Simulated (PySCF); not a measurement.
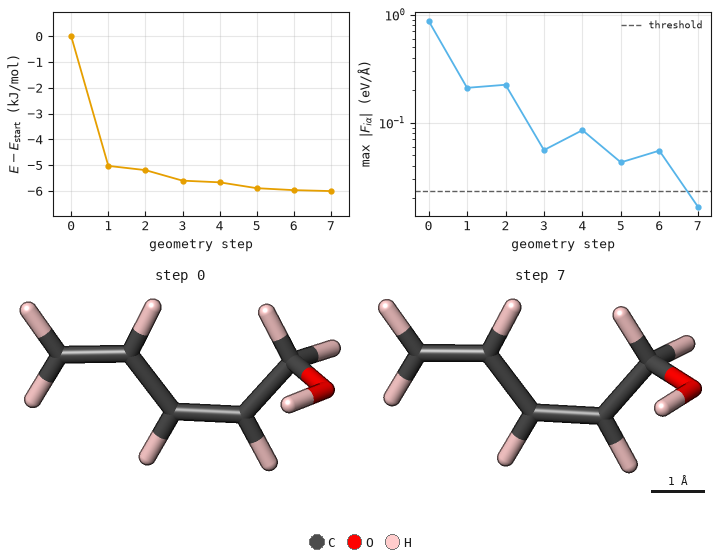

First and last geometry of a relaxation of C$_{5}$H$_{8}$O, with the history of the run. The picture is a stick view, seen at a tilt.

The start comes from MMFF94s.

Method: PySCF 2.14.0, density-fitted response routines, PBE0-D3(BJ)/def2-SVP geometry optimisation, gas phase. 

Question: Read the history and describe the run.

Answer: It converged. The energy falls by 6.00 kJ/mol in 7 geometry steps. Largest force component: 0.88 eV/Å at the start, 0.017 eV/Å at the end. An H atom moves most after the best rigid fit: 0.27 Å. Largest moves by element: H 0.27 Å, O 0.15 Å, C 0.07 Å. Among the contacts that change: C–H 1.092 → 1.106 Å, C–O 1.419 → 1.406 Å, C–C 1.443 → 1.454 Å, H–O 0.973 → 0.963 Å. Among the angles between lasting bonds that change: C–C–O 108.1° → 111.8°, O–C–H 108.4° → 112.0°, C–C–H 114.1° → 111.4°. The run took about 40 core-seconds on a shared host.
